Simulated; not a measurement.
# Generalised stacking fault on (110) of a KCl-RbCl solid solution (80 atoms): a short ab initio trajectory, part 3 of 3

Aim: follow generalised stacking fault on (110) of a KCl-RbCl solid solution (80 atoms) for a short time with forces from DFT, then look at structure and electrons in the last frame.

Kohn-Sham DFT, PBE, PAW (set soft_2), plane waves.

The cell: 13 Rb, 40 Cl and 27 K. The host structure and its lattice constant were typed by rule, without a check against the phase diagram.

So far. Step 2 (Dynamics started at 600 K): Over the second half of 96 fs the temperature averages 261 K, rising from about 183 to 337 K (means over the first and last quarter of that half). The conserved energy stays within 0.048 meV/atom, peak to peak. From first frame to last Cl has the largest mean square displacement, 0.067 Å² at the end; the farthest move is 0.54 Å. The mean temperature of 261 K lies well off the 600 K of the input, so the thermostat hasn't yet brought the run to equilibrium.

### Step 4. Single point at the last frame (continued)

Local excerpt of 14 atoms (numbers count through the whole input) about Cl44, picked at random; x, y, z are measured from there.

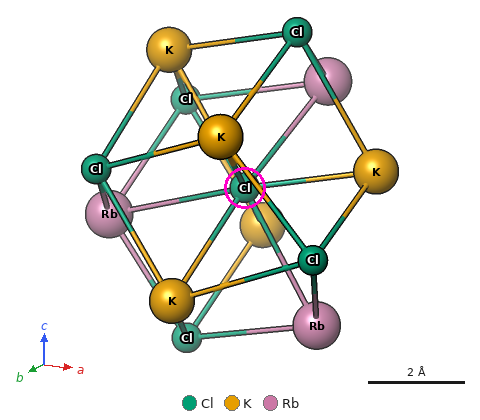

The atoms of the table, within 3.9 Å (arrows a, b, c point along x, y, z); some may hide others; the central atom is ringed.

```tsv
atom	x	y	z	distance (Å)	bonds	Löwdin charge (e)	Fx	Fy	Fz (eV/Å)
Cl44	0.00	0.00	0.00	0.00	8	-0.70	0.22	0.28	0.05
K45	2.02	-2.14	0.06	2.94	8	0.75	-0.07	-0.35	-0.21
K53	1.70	2.60	0.06	3.11	8	0.75	0.32	0.14	0.00
K47	-1.83	-2.57	0.22	3.16	8	0.76	0.36	0.31	-0.35
K43	-1.69	0.01	-2.68	3.17	8	0.75	0.02	0.34	0.22
Rb41	1.83	0.30	-2.70	3.27	8	0.81	0.30	-0.25	0.23
K59	-1.67	0.20	2.85	3.31	8	0.75	-0.05	-0.06	-0.64
Rb57	2.03	0.17	2.62	3.32	8	0.81	-0.29	0.16	0.01
Cl42	-3.35	0.25	0.05	3.36	8	-0.70	-0.50	-0.07	-0.04
Rb55	-1.71	2.95	-0.03	3.41	8	0.80	-0.34	-0.81	-0.18
Cl32	0.18	-2.86	-2.29	3.67	8	-0.70	-0.04	0.53	-0.35
Cl48	-0.02	-2.53	2.74	3.73	8	-0.70	0.23	0.35	-0.28
Cl56	-0.02	2.75	2.63	3.80	8	-0.70	0.62	-0.16	-0.14
Cl40	0.09	2.93	-2.51	3.86	8	-0.70	0.14	-0.23	-0.19
```

The column of bonds counts only the pairs Cl-K within 3.77 Å, Cl-Rb within 4.08 Å; other neighbours, such as metal atoms beside each other in a compound, aren't counted, and periodic images can show an atom twice.

### Step 5. Other settings

Changed here: accuracy = "medium", kpoints.mp_grid.grid = [1, 1, 1] and scf.occupations.width = 0.15.

input.yaml

```yaml
crystal:
  lattice:
    - [7.3394, 0.0, 0.0]
    - [0.0, 10.37948, 0.0]
    - [2.75228, 0.0, 26.0487]
  atoms:
    [... the 80 atom lines of step 4 ...]
kpoints:
  mp_grid: { grid: [1, 1, 1] }
hamiltonian:
  xc: pbe
scf:
  occupations: { method: gaussian, width: 0.15 }
output:
  forces: true
  stress: true
  populations: intrinsic
  dos:
    method: { smearing: { sigma: 0.15 } }
    de: 0.1
    projected: { site_lists: { Cl: [Cl], K: [K], Rb: [Rb] } }
  eigenvalues: true
accuracy: medium
```

The run is started by

```
$ dft run input.yaml --threads 8 --pin off --max-ram 15872MiB --backend cpu --events-out ev --progress --plain --runs-dir out
```

Numbers of over 12 decimals in the logs are rounded to 6 here.

What it wrote:

```text
[...]
Crystal: 80 atoms, lattice volume = 1984.368 Å³
Basis set: ecut = 420 eV, 38797 PW (Γ), exchange–correlation on 100×144×360 points (8 copies of the dense FFT grid, shifted against one another)
Bands: 400, of which v1, the nominal top of the filled ones, is band 320 counted from 1 (319 counted from 0)
Symmetry: 1 space group operations
[...]
k-points: 1
[...]
SCF iter   1: F=—  HF=-127314.429630 eV  |F-HF|=—  |Δ(HF+E_count)|=         —  Δρ=1.61e-3  dr2=6.83e-2  ethr=1.77e-3  ⟨swp⟩=13.0  Hψ=2577  notcnv=0
[...]
SCF iter   7: F=-127314.424728 eV  HF=-127314.424728 eV  |F-HF|=2.14e-9  |Δ(HF+E_count)|=   2.00e-7  Δρ=7.64e-7  dr2=1.47e-8  ethr=1.56e-11  ⟨swp⟩=14.0  Hψ=1779  notcnv=0
SCF 1 converged in 7 iterations: F = -127314.424728 eV  dr2 = 1.47e-8
[...]
SCF converged after 7 iterations
Free energy (F): -127314.424728 eV
[...]
Internal energy: -127314.424728 eV  (E = F + TS)
E sigma→0 (E₀):  -127314.424728 eV
Fermi energy:    6.526529 eV
[...]
--- Forces (eV/Å), atoms counted from 1 ---
  atom   1  Rb    -0.28581254     0.05307789     0.20289473
  atom   2  Cl     0.07626572    -0.00640173    -0.21929215
  atom   3  K      0.23282497    -0.03716105     0.52479051
  atom   4  Cl    -0.32119165     0.46693718    -0.30360631
  atom   5  K     -0.09972749    -0.19410457     0.05573188
  atom   6  Cl     0.20276042    -0.44205233    -0.48910639
  atom   7  K     -0.07057483     0.46127123     0.23781343
  atom   8  Cl    -0.23607916    -0.05167309    -0.43545509
  atom   9  K      0.04203334     0.17576045    -0.27400859
  atom  10  Cl     0.05612588    -0.60486464    -0.64167381
  atom  11  Rb     0.06761336     0.14373464    -0.22452713
  atom  12  Cl    -0.41585505    -0.28816549    -0.37199431
  atom  13  K      0.35648674    -0.24850108     0.10385482
  atom  14  Cl    -0.05343703    -0.01384633    -0.76509109
[...]
atom  79  Rb    -0.01355765    -0.42952388    -0.02489163
  atom  80  Cl    -0.05302846     0.06111894     0.08510625
  max |Σ_I F_I| component: 3.87e-5 eV/Å
--- Stress (GPa, compression-positive) ---
        7.817976       0.246527       0.145771
        0.246527       5.702079      -0.011592
        0.145771      -0.011592       5.649511
  P = ⅓ Tr σ = 6.3899 GPa (63.899 kbar)
--- Band table (eV) ---
[...]
--- intrinsic populations: 80 sites ---
  site symbol       q [e]
     0     Rb      8.1736
     1     Cl      7.7852
     2      K      8.2337
[...]
79     Cl      7.7860
  spilling = 0.000000 (of n_electrons = 640.000000)
```

Wall time 17 s (8 threads of Arm Neoverse V2, shared host); peak memory 2.4 GiB.

Forces differ from those of the single point at the last frame by 38 meV/Å r.m.s., 12 % of their size; the energy by +37 meV/atom, the pressure by +0.50 GPa and the gap by -0.024 eV.

### Step 6. Outcome

```yaml
mean_temperature_second_half: 260.7 K
temperature_swing_second_half: 61.59 K
slope_of_the_conserved_energy_against_time_by_least_squares: 0.1844 meV/atom/ps
free_energy_per_atom: -1591.4674 eV/atom
density: 3 g/cm³
pressure: 5.893 GPa
r_m_s_force_component: 0.3155 eV/Å
spacing_of_highest_filled_and_lowest_empty_level: 5.063 eV
wall_time_of_the_3_dft_runs: 5.9 min
```

**Reading.** Over the second half of 96 fs the temperature averages 261 K, rising from about 183 to 337 K (means over the first and last quarter of that half). The conserved energy stays within 0.048 meV/atom, peak to peak. The mean temperature of 261 K lies well off the 600 K of the input, so the thermostat hasn't yet brought the run to equilibrium. The run spans 0.10 ps, too short for its means to be equilibrium values. Counting bonds as in the table, 85 % of Cl atoms have 8, 78 % of K atoms have 8 and all Rb atoms have 8 bonded neighbours. The highest filled and lowest empty levels differ by 5.06 eV on the run's k-points; the mesh holds the band edges only if they fold onto it, so the gap at this level can be narrower or closed, while semilocal functionals tend to narrow gaps against experiment.

What to keep in mind: The dynamics ran on a 1×1×1 mesh and the single point on 2×1×1, so their forces and energies differ by that too. The pressure of 5.9 GPa is that of one thermal frame at a volume set beforehand, without the kinetic term.

[Logs are printed without paths, hosts, clocks, repeated set-up lines and the standing remarks that a program may print on its own settings, such as how far it seeks lower states.]

[Hosts, paths, dates, database ids (printed as entryN), source tags and the programs' standing remarks are cut or masked in the printed files.]
